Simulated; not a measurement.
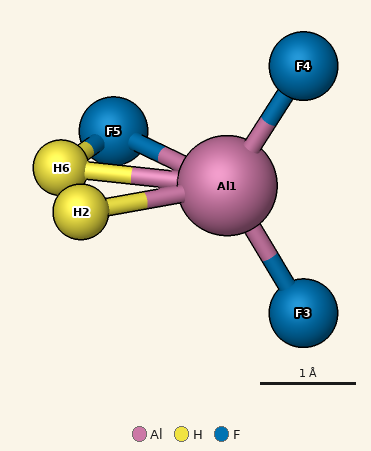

The starting structure (ball-and-stick view, seen at an oblique angle; atoms are numbered from 1 in the order of the input). Sticks mark near contacts.

## Molecular dynamics, with input and output: AlH2F3 (part 1 of 5)

- system: AlH2F3
- method: RKS BHLYP/def2-SVP

It belongs to a series of runs on one base structure; here: dynamics from the highest image of the converged band. Figures and captions count atoms from 1; the log counts them from 0 in places.

Log
```
Engine: dft, aarch64-unknown-linux-gnu
Functional definition: BHLYP
  parameter a = 0.5
  exchange = (1 - a)*b88_x + a*exact_x
  correlation = lyp_c
691 factors; integrals over basis functions are off by at most 3.1e-4 eV
mean field evaluation 1: about -14768.7462 eV, gradient 4.9e1 eV
mean field evaluation 2: about -14767.6863 eV, gradient 5.8e1 eV
mean field evaluation 4: about -14772.5060 eV, gradient 5.2e-1 eV
mean field evaluation 8: about -14772.5386 eV, gradient 2.3e-3 eV
mean field -14772.53861026 eV, -542.8807807408 hartree, gradient 6.4e-5 eV, S^2 0.000000; 0 other end points of the search recorded, 0 dependent functions left out
the calculation of the forces begins
reference -14772.53875976 eV, -542.8807862348 hartree; 21, 21 occupied and 49, 49 virtual orbitals, 691 factors
md step     0: t =     0.00 fs  T =   300.0 K  F+E_penalty+E_count = -14772.53861026 eV  E_kin = 0.155112 eV  conserved = -14772.38349826 eV  (23 SCF iters)
these checks for a lower state are left out or cut short: starts, cluster_reference, orbital_swaps, neighbouring_geometries, increment
691 factors; integrals over basis functions are off by at most 3.1e-4 eV
mean field evaluation 16: about -14772.5375 eV, gradient 4.7e-1 eV
mean field -14772.53811317 eV, -542.8807624731 hartree, gradient 1.7e-5 eV, S^2 0.000000; 0 other end points of the search recorded, 0 dependent functions left out
the calculation of the forces begins
reference -14772.53826279 eV, -542.8807679716 hartree; 21, 21 occupied and 49, 49 virtual orbitals, 691 factors
md step     1: t =     0.50 fs  T =   299.0 K  F+E_penalty+E_count = -14772.53811317 eV  E_kin = 0.154621 eV  conserved = -14772.38349264 eV  (23 SCF iters)
[... from here on the SCF iterations and repeated set-up lines of each step are left out, up to the last step ...]
md step     2: t =     1.00 fs  T =   296.3 K  F+E_penalty+E_count = -14772.53668577 eV  E_kin = 0.153209 eV  conserved = -14772.38347671 eV  (23 SCF iters)
md step     3: t =     1.50 fs  T =   292.3 K  F+E_penalty+E_count = -14772.53458171 eV  E_kin = 0.151130 eV  conserved = -14772.38345219 eV  (23 SCF iters)
md step     4: t =     2.00 fs  T =   287.7 K  F+E_penalty+E_count = -14772.53219135 eV  E_kin = 0.148770 eV  conserved = -14772.38342145 eV  (23 SCF iters)
md step     5: t =     2.50 fs  T =   283.6 K  F+E_penalty+E_count = -14772.53000409 eV  E_kin = 0.146617 eV  conserved = -14772.38338707 eV  (30 SCF iters)
md step     6: t =     3.00 fs  T =   280.9 K  F+E_penalty+E_count = -14772.52856728 eV  E_kin = 0.145216 eV  conserved = -14772.38335134 eV  (30 SCF iters)
md step     7: t =     3.50 fs  T =   280.7 K  F+E_penalty+E_count = -14772.52844929 eV  E_kin = 0.145133 eV  conserved = -14772.38331590 eV  (30 SCF iters)
md step     8: t =     4.00 fs  T =   284.2 K  F+E_penalty+E_count = -14772.53021267 eV  E_kin = 0.146931 eV  conserved = -14772.38328161 eV  (30 SCF iters)
md step     9: t =     4.50 fs  T =   292.3 K  F+E_penalty+E_count = -14772.53440041 eV  E_kin = 0.151152 eV  conserved = -14772.38324866 eV  (31 SCF iters)
md step    10: t =     5.00 fs  T =   306.2 K  F+E_penalty+E_count = -14772.54153376 eV  E_kin = 0.158317 eV  conserved = -14772.38321710 eV  (30 SCF iters)
md step    11: t =     5.50 fs  T =   326.7 K  F+E_penalty+E_count = -14772.55211456 eV  E_kin = 0.168926 eV  conserved = -14772.38318815 eV  (31 SCF iters)
md step    12: t =     6.00 fs  T =   354.8 K  F+E_penalty+E_count = -14772.56661700 eV  E_kin = 0.183452 eV  conserved = -14772.38316470 eV  (30 SCF iters)
md step    13: t =     6.50 fs  T =   391.3 K  F+E_penalty+E_count = -14772.58545059 eV  E_kin = 0.202296 eV  conserved = -14772.38315474 eV  (30 SCF iters)
md step    14: t =     7.00 fs  T =   436.5 K  F+E_penalty+E_count = -14772.60886275 eV  E_kin = 0.225690 eV  conserved = -14772.38317246 eV  (30 SCF iters)
md step    15: t =     7.50 fs  T =   490.3 K  F+E_penalty+E_count = -14772.63676060 eV  E_kin = 0.253522 eV  conserved = -14772.38323816 eV  (31 SCF iters)
md step    16: t =     8.00 fs  T =   551.4 K  F+E_penalty+E_count = -14772.66845827 eV  E_kin = 0.285085 eV  conserved = -14772.38337284 eV  (25 SCF iters)
md step    17: t =     8.50 fs  T =   616.7 K  F+E_penalty+E_count = -14772.70244089 eV  E_kin = 0.318860 eV  conserved = -14772.38358114 eV  (30 SCF iters)
md step    18: t =     9.00 fs  T =   681.9 K  F+E_penalty+E_count = -14772.73640058 eV  E_kin = 0.352581 eV  conserved = -14772.38381942 eV  (30 SCF iters)
md step    19: t =     9.50 fs  T =   742.7 K  F+E_penalty+E_count = -14772.76798569 eV  E_kin = 0.384020 eV  conserved = -14772.38396560 eV  (30 SCF iters)
md step    20: t =    10.00 fs  T =   798.3 K  F+E_penalty+E_count = -14772.79660827 eV  E_kin = 0.412761 eV  conserved = -14772.38384698 eV  (29 SCF iters)
md step    21: t =    10.50 fs  T =   855.5 K  F+E_penalty+E_count = -14772.82574319 eV  E_kin = 0.442350 eV  conserved = -14772.38339360 eV  (29 SCF iters)
md step    22: t =    11.00 fs  T =   929.5 K  F+E_penalty+E_count = -14772.86342925 eV  E_kin = 0.480579 eV  conserved = -14772.38284990 eV  (29 SCF iters)
md step    23: t =    11.50 fs  T =  1035.8 K  F+E_penalty+E_count = -14772.91824481 eV  E_kin = 0.535527 eV  conserved = -14772.38271766 eV  (29 SCF iters)
md step    24: t =    12.00 fs  T =  1177.5 K  F+E_penalty+E_count = -14772.99205779 eV  E_kin = 0.608798 eV  conserved = -14772.38325988 eV  (29 SCF iters)
md step    25: t =    12.50 fs  T =  1339.1 K  F+E_penalty+E_count = -14773.07649098 eV  E_kin = 0.692344 eV  conserved = -14772.38414691 eV  (29 SCF iters)
md step    26: t =    13.00 fs  T =  1495.1 K  F+E_penalty+E_count = -14773.15779335 eV  E_kin = 0.773005 eV  conserved = -14772.38478872 eV  (29 SCF iters)
md step    27: t =    13.50 fs  T =  1625.9 K  F+E_penalty+E_count = -14773.22555450 eV  E_kin = 0.840673 eV  conserved = -14772.38488128 eV  (29 SCF iters)
md step    28: t =    14.00 fs  T =  1727.3 K  F+E_penalty+E_count = -14773.27757903 eV  E_kin = 0.893064 eV  conserved = -14772.38451541 eV  (28 SCF iters)
md step    29: t =    14.50 fs  T =  1808.3 K  F+E_penalty+E_count = -14773.31890581 eV  E_kin = 0.934946 eV  conserved = -14772.38395950 eV  (29 SCF iters)
md step    30: t =    15.00 fs  T =  1884.5 K  F+E_penalty+E_count = -14773.35783885 eV  E_kin = 0.974371 eV  conserved = -14772.38346750 eV  (28 SCF iters)
md step    31: t =    15.50 fs  T =  1970.3 K  F+E_penalty+E_count = -14773.40191935 eV  E_kin = 1.018700 eV  conserved = -14772.38321968 eV  (29 SCF iters)
md step    32: t =    16.00 fs  T =  2072.6 K  F+E_penalty+E_count = -14773.45496497 eV  E_kin = 1.071637 eV  conserved = -14772.38332790 eV  (29 SCF iters)
md step    33: t =    16.50 fs  T =  2188.3 K  F+E_penalty+E_count = -14773.51526866 eV  E_kin = 1.131439 eV  conserved = -14772.38382988 eV  (29 SCF iters)
md step    34: t =    17.00 fs  T =  2302.6 K  F+E_penalty+E_count = -14773.57514737 eV  E_kin = 1.190516 eV  conserved = -14772.38463163 eV  (25 SCF iters)
md step    35: t =    17.50 fs  T =  2393.1 K  F+E_penalty+E_count = -14773.62273987 eV  E_kin = 1.237333 eV  conserved = -14772.38540646 eV  (29 SCF iters)
md step    36: t =    18.00 fs  T =  2440.4 K  F+E_penalty+E_count = -14773.64736483 eV  E_kin = 1.261774 eV  conserved = -14772.38559097 eV  (28 SCF iters)
md step    37: t =    18.50 fs  T =  2443.1 K  F+E_penalty+E_count = -14773.64794622 eV  E_kin = 1.263186 eV  conserved = -14772.38475978 eV  (28 SCF iters)
md step    38: t =    19.00 fs  T =  2427.3 K  F+E_penalty+E_count = -14773.63838363 eV  E_kin = 1.255011 eV  conserved = -14772.38337240 eV  (28 SCF iters)
md step    39: t =    19.50 fs  T =  2430.9 K  F+E_penalty+E_count = -14773.63968759 eV  E_kin = 1.256896 eV  conserved = -14772.38279175 eV  (29 SCF iters)
md step    40: t =    20.00 fs  T =  2469.1 K  F+E_penalty+E_count = -14773.66033457 eV  E_kin = 1.276631 eV  conserved = -14772.38370372 eV  (29 SCF iters)
md step    41: t =    20.50 fs  T =  2517.7 K  F+E_penalty+E_count = -14773.68684647 eV  E_kin = 1.301726 eV  conserved = -14772.38512001 eV  (29 SCF iters)
md step    42: t =    21.00 fs  T =  2537.2 K  F+E_penalty+E_count = -14773.69759647 eV  E_kin = 1.311841 eV  conserved = -14772.38575585 eV  (29 SCF iters)
md step    43: t =    21.50 fs  T =  2507.2 K  F+E_penalty+E_count = -14773.68170180 eV  E_kin = 1.296335 eV  conserved = -14772.38536661 eV  (28 SCF iters)
md step    44: t =    22.00 fs  T =  2435.7 K  F+E_penalty+E_count = -14773.64383222 eV  E_kin = 1.259370 eV  conserved = -14772.38446193 eV  (29 SCF iters)
md step    45: t =    22.50 fs  T =  2347.4 K  F+E_penalty+E_count = -14773.59729849 eV  E_kin = 1.213708 eV  conserved = -14772.38359080 eV  (29 SCF iters)
md step    46: t =    23.00 fs  T =  2267.7 K  F+E_penalty+E_count = -14773.55555113 eV  E_kin = 1.172484 eV  conserved = -14772.38306706 eV  (29 SCF iters)
md step    47: t =    23.50 fs  T =  2212.3 K  F+E_penalty+E_count = -14773.52686480 eV  E_kin = 1.143854 eV  conserved = -14772.38301046 eV  (29 SCF iters)
md step    48: t =    24.00 fs  T =  2183.0 K  F+E_penalty+E_count = -14773.51214528 eV  E_kin = 1.128721 eV  conserved = -14772.38342409 eV  (29 SCF iters)
md step    49: t =    24.50 fs  T =  2167.5 K  F+E_penalty+E_count = -14773.50489672 eV  E_kin = 1.120710 eV  conserved = -14772.38418705 eV  (29 SCF iters)
md step    50: t =    25.00 fs  T =  2143.9 K  F+E_penalty+E_count = -14773.49346017 eV  E_kin = 1.108496 eV  conserved = -14772.38496455 eV  (28 SCF iters)
md step    51: t =    25.50 fs  T =  2091.7 K  F+E_penalty+E_count = -14773.46665062 eV  E_kin = 1.081477 eV  conserved = -14772.38517347 eV  (29 SCF iters)
md step    52: t =    26.00 fs  T =  2008.3 K  F+E_penalty+E_count = -14773.42268720 eV  E_kin = 1.038371 eV  conserved = -14772.38431586 eV  (25 SCF iters)
md step    53: t =    26.50 fs  T =  1920.5 K  F+E_penalty+E_count = -14773.37575870 eV  E_kin = 0.992991 eV  conserved = -14772.38276738 eV  (29 SCF iters)
md step    54: t =    27.00 fs  T =  1870.9 K  F+E_penalty+E_count = -14773.34926289 eV  E_kin = 0.967307 eV  conserved = -14772.38195602 eV  (29 SCF iters)
md step    55: t =    27.50 fs  T =  1880.5 K  F+E_penalty+E_count = -14773.35508237 eV  E_kin = 0.972313 eV  conserved = -14772.38276896 eV  (29 SCF iters)
md step    56: t =    28.00 fs  T =  1928.4 K  F+E_penalty+E_count = -14773.38133440 eV  E_kin = 0.997061 eV  conserved = -14772.38427387 eV  (29 SCF iters)
md step    57: t =    28.50 fs  T =  1973.2 K  F+E_penalty+E_count = -14773.40528056 eV  E_kin = 1.020223 eV  conserved = -14772.38505764 eV  (29 SCF iters)
md step    58: t =    29.00 fs  T =  1990.4 K  F+E_penalty+E_count = -14773.41388554 eV  E_kin = 1.029102 eV  conserved = -14772.38478326 eV  (28 SCF iters)
md step    59: t =    29.50 fs  T =  1984.5 K  F+E_penalty+E_count = -14773.41002314 eV  E_kin = 1.026058 eV  conserved = -14772.38396509 eV  (29 SCF iters)
md step    60: t =    30.00 fs  T =  1977.4 K  F+E_penalty+E_count = -14773.40559861 eV  E_kin = 1.022411 eV  conserved = -14772.38318799 eV  (28 SCF iters)
md step    61: t =    30.50 fs  T =  1991.7 K  F+E_penalty+E_count = -14773.41255706 eV  E_kin = 1.029773 eV  conserved = -14772.38278416 eV  (28 SCF iters)
md step    62: t =    31.00 fs  T =  2039.3 K  F+E_penalty+E_count = -14773.43726138 eV  E_kin = 1.054387 eV  conserved = -14772.38287413 eV  (29 SCF iters)
md step    63: t =    31.50 fs  T =  2117.4 K  F+E_penalty+E_count = -14773.47825509 eV  E_kin = 1.094800 eV  conserved = -14772.38345521 eV  (29 SCF iters)
md step    64: t =    32.00 fs  T =  2208.6 K  F+E_penalty+E_count = -14773.52632603 eV  E_kin = 1.141931 eV  conserved = -14772.38439499 eV  (29 SCF iters)
md step    65: t =    32.50 fs  T =  2285.3 K  F+E_penalty+E_count = -14773.56692600 eV  E_kin = 1.181584 eV  conserved = -14772.38534233 eV  (28 SCF iters)
md step    66: t =    33.00 fs  T =  2321.7 K  F+E_penalty+E_count = -14773.58608157 eV  E_kin = 1.200392 eV  conserved = -14772.38568959 eV  (29 SCF iters)
md step    67: t =    33.50 fs  T =  2310.8 K  F+E_penalty+E_count = -14773.57971126 eV  E_kin = 1.194794 eV  conserved = -14772.38491700 eV  (28 SCF iters)
md step    68: t =    34.00 fs  T =  2276.6 K  F+E_penalty+E_count = -14773.56050838 eV  E_kin = 1.177099 eV  conserved = -14772.38340922 eV  (29 SCF iters)
md step    69: t =    34.50 fs  T =  2259.8 K  F+E_penalty+E_count = -14773.55104663 eV  E_kin = 1.168412 eV  conserved = -14772.38263423 eV  (30 SCF iters)
md step    70: t =    35.00 fs  T =  2280.4 K  F+E_penalty+E_count = -14773.56254173 eV  E_kin = 1.179058 eV  conserved = -14772.38348406 eV  (24 SCF iters)
md step    71: t =    35.50 fs  T =  2316.2 K  F+E_penalty+E_count = -14773.58256145 eV  E_kin = 1.197583 eV  conserved = -14772.38497885 eV  (29 SCF iters)
md step    72: t =    36.00 fs  T =  2326.5 K  F+E_penalty+E_count = -14773.58855956 eV  E_kin = 1.202877 eV  conserved = -14772.38568253 eV  (28 SCF iters)
md step    73: t =    36.50 fs  T =  2288.9 K  F+E_penalty+E_count = -14773.56875355 eV  E_kin = 1.183472 eV  conserved = -14772.38528184 eV  (28 SCF iters)
md step    74: t =    37.00 fs  T =  2212.0 K  F+E_penalty+E_count = -14773.52799639 eV  E_kin = 1.143673 eV  conserved = -14772.38432345 eV  (29 SCF iters)
md step    75: t =    37.50 fs  T =  2121.7 K  F+E_penalty+E_count = -14773.48041900 eV  E_kin = 1.097011 eV  conserved = -14772.38340788 eV  (30 SCF iters)
md step    76: t =    38.00 fs  T =  2044.9 K  F+E_penalty+E_count = -14773.44016121 eV  E_kin = 1.057286 eV  conserved = -14772.38287481 eV  (30 SCF iters)
md step    77: t =    38.50 fs  T =  1997.5 K  F+E_penalty+E_count = -14773.41562495 eV  E_kin = 1.032775 eV  conserved = -14772.38284952 eV  (30 SCF iters)
md step    78: t =    39.00 fs  T =  1980.2 K  F+E_penalty+E_count = -14773.40717833 eV  E_kin = 1.023850 eV  conserved = -14772.38332871 eV  (30 SCF iters)
md step    79: t =    39.50 fs  T =  1978.7 K  F+E_penalty+E_count = -14773.40723222 eV  E_kin = 1.023059 eV  conserved = -14772.38417272 eV  (30 SCF iters)
md step    80: t =    40.00 fs  T =  1968.5 K  F+E_penalty+E_count = -14773.40279830 eV  E_kin = 1.017787 eV  conserved = -14772.38501090 eV  (29 SCF iters)
md step    81: t =    40.50 fs  T =  1927.3 K  F+E_penalty+E_count = -14773.38169813 eV  E_kin = 0.996481 eV  conserved = -14772.38521693 eV  (29 SCF iters)
md step    82: t =    41.00 fs  T =  1852.5 K  F+E_penalty+E_count = -14773.34209781 eV  E_kin = 0.957799 eV  conserved = -14772.38429925 eV  (29 SCF iters)
md step    83: t =    41.50 fs  T =  1771.9 K  F+E_penalty+E_count = -14773.29888861 eV  E_kin = 0.916148 eV  conserved = -14772.38274030 eV  (29 SCF iters)
md step    84: t =    42.00 fs  T =  1727.8 K  F+E_penalty+E_count = -14773.27538758 eV  E_kin = 0.893323 eV  conserved = -14772.38206410 eV  (29 SCF iters)
md step    85: t =    42.50 fs  T =  1737.5 K  F+E_penalty+E_count = -14773.28142439 eV  E_kin = 0.898377 eV  conserved = -14772.38304725 eV  (30 SCF iters)
md step    86: t =    43.00 fs  T =  1775.7 K  F+E_penalty+E_count = -14773.30266812 eV  E_kin = 0.918091 eV  conserved = -14772.38457704 eV  (29 SCF iters)
md step    87: t =    43.50 fs  T =  1800.2 K  F+E_penalty+E_count = -14773.31600992 eV  E_kin = 0.930762 eV  conserved = -14772.38524793 eV  (25 SCF iters)
md step    88: t =    44.00 fs  T =  1789.6 K  F+E_penalty+E_count = -14773.31012956 eV  E_kin = 0.925290 eV  conserved = -14772.38483988 eV  (28 SCF iters)
md step    89: t =    44.50 fs  T =  1752.5 K  F+E_penalty+E_count = -14773.29004694 eV  E_kin = 0.906111 eV  conserved = -14772.38393581 eV  (29 SCF iters)
md step    90: t =    45.00 fs  T =  1713.6 K  F+E_penalty+E_count = -14773.26914179 eV  E_kin = 0.886019 eV  conserved = -14772.38312301 eV  (31 SCF iters)
md step    91: t =    45.50 fs  T =  1696.8 K  F+E_penalty+E_count = -14773.26001414 eV  E_kin = 0.877296 eV  conserved = -14772.38271846 eV  (30 SCF iters)
md step    92: t =    46.00 fs  T =  1714.1 K  F+E_penalty+E_count = -14773.26907506 eV  E_kin = 0.886245 eV  conserved = -14772.38283038 eV  (30 SCF iters)
md step    93: t =    46.50 fs  T =  1762.1 K  F+E_penalty+E_count = -14773.29454022 eV  E_kin = 0.911100 eV  conserved = -14772.38344054 eV  (30 SCF iters)
md step    94: t =    47.00 fs  T =  1822.7 K  F+E_penalty+E_count = -14773.32678010 eV  E_kin = 0.942394 eV  conserved = -14772.38438597 eV  (29 SCF iters)
md step    95: t =    47.50 fs  T =  1868.3 K  F+E_penalty+E_count = -14773.35126911 eV  E_kin = 0.966008 eV  conserved = -14772.38526133 eV  (28 SCF iters)
md step    96: t =    48.00 fs  T =  1875.9 K  F+E_penalty+E_count = -14773.35531345 eV  E_kin = 0.969894 eV  conserved = -14772.38541898 eV  (29 SCF iters)
md step    97: t =    48.50 fs  T =  1843.9 K  F+E_penalty+E_count = -14773.33780714 eV  E_kin = 0.953384 eV  conserved = -14772.38442322 eV  (29 SCF iters)
md step    98: t =    49.00 fs  T =  1802.1 K  F+E_penalty+E_count = -14773.31466217 eV  E_kin = 0.931762 eV  conserved = -14772.38290039 eV  (30 SCF iters)
md step    99: t =    49.50 fs  T =  1791.1 K  F+E_penalty+E_count = -14773.30850390 eV  E_kin = 0.926090 eV  conserved = -14772.38241416 eV  (31 SCF iters)
md step   100: t =    50.00 fs  T =  1823.5 K  F+E_penalty+E_count = -14773.32636078 eV  E_kin = 0.942813 eV  conserved = -14772.38354729 eV  (31 SCF iters)
md step   101: t =    50.50 fs  T =  1869.6 K  F+E_penalty+E_count = -14773.35167085 eV  E_kin = 0.966633 eV  conserved = -14772.38503744 eV  (30 SCF iters)
md step   102: t =    51.00 fs  T =  1888.1 K  F+E_penalty+E_count = -14773.36178610 eV  E_kin = 0.976221 eV  conserved = -14772.38556540 eV  (29 SCF iters)
md step   103: t =    51.50 fs  T =  1861.5 K  F+E_penalty+E_count = -14773.34749136 eV  E_kin = 0.962449 eV  conserved = -14772.38504235 eV  (29 SCF iters)
md step   104: t =    52.00 fs  T =  1801.7 K  F+E_penalty+E_count = -14773.31564004 eV  E_kin = 0.931550 eV  conserved = -14772.38408974 eV  (25 SCF iters)
md step   105: t =    52.50 fs  T =  1735.3 K  F+E_penalty+E_count = -14773.28047144 eV  E_kin = 0.897198 eV  conserved = -14772.38327313 eV  (30 SCF iters)
md step   106: t =    53.00 fs  T =  1686.2 K  F+E_penalty+E_count = -14773.25471384 eV  E_kin = 0.871831 eV  conserved = -14772.38288304 eV  (23 SCF iters)
md step   107: t =    53.50 fs  T =  1666.3 K  F+E_penalty+E_count = -14773.24457754 eV  E_kin = 0.861566 eV  conserved = -14772.38301167 eV  (23 SCF iters)
md step   108: t =    54.00 fs  T =  1671.8 K  F+E_penalty+E_count = -14773.24803358 eV  E_kin = 0.864406 eV  conserved = -14772.38362730 eV  (30 SCF iters)
md step   109: t =    54.50 fs  T =  1684.3 K  F+E_penalty+E_count = -14773.25541797 eV  E_kin = 0.870874 eV  conserved = -14772.38454398 eV  (30 SCF iters)
md step   110: t =    55.00 fs  T =  1677.7 K  F+E_penalty+E_count = -14773.25276544 eV  E_kin = 0.867444 eV  conserved = -14772.38532121 eV  (29 SCF iters)
md step   111: t =    55.50 fs  T =  1631.9 K  F+E_penalty+E_count = -14773.22903398 eV  E_kin = 0.843733 eV  conserved = -14772.38530063 eV  (29 SCF iters)
md step   112: t =    56.00 fs  T =  1550.7 K  F+E_penalty+E_count = -14773.18590376 eV  E_kin = 0.801775 eV  conserved = -14772.38412860 eV  (29 SCF iters)
md step   113: t =    56.50 fs  T =  1468.5 K  F+E_penalty+E_count = -14773.14186925 eV  E_kin = 0.759278 eV  conserved = -14772.38259168 eV  (30 SCF iters)
md step   114: t =    57.00 fs  T =  1426.3 K  F+E_penalty+E_count = -14773.11972732 eV  E_kin = 0.737467 eV  conserved = -14772.38226066 eV  (23 SCF iters)
md step   115: t =    57.50 fs  T =  1432.9 K  F+E_penalty+E_count = -14773.12434176 eV  E_kin = 0.740859 eV  conserved = -14772.38348321 eV  (23 SCF iters)
md step   116: t =    58.00 fs  T =  1456.4 K  F+E_penalty+E_count = -14773.13787530 eV  E_kin = 0.753008 eV  conserved = -14772.38486765 eV  (31 SCF iters)
md step   117: t =    58.50 fs  T =  1458.2 K  F+E_penalty+E_count = -14773.13916359 eV  E_kin = 0.753947 eV  conserved = -14772.38521632 eV  (30 SCF iters)
md step   118: t =    59.00 fs  T =  1425.6 K  F+E_penalty+E_count = -14773.12167916 eV  E_kin = 0.737102 eV  conserved = -14772.38457740 eV  (30 SCF iters)
md step   119: t =    59.50 fs  T =  1374.3 K  F+E_penalty+E_count = -14773.09414491 eV  E_kin = 0.710546 eV  conserved = -14772.38359874 eV  (32 SCF iters)
```

The BHLYP/def2-SVP dynamics run behind this (6 atoms in its input) took 5.5 min of wall time on one thread of Arm Neoverse V2, with a peak memory of 0.12 GiB. Launch command: `dft run input.yaml --threads 1 --pin off --max-ram 2048MiB --backend cpu --events-out ev --progress --plain --runs-dir out`. The host was shared with other jobs. The program was a development build.
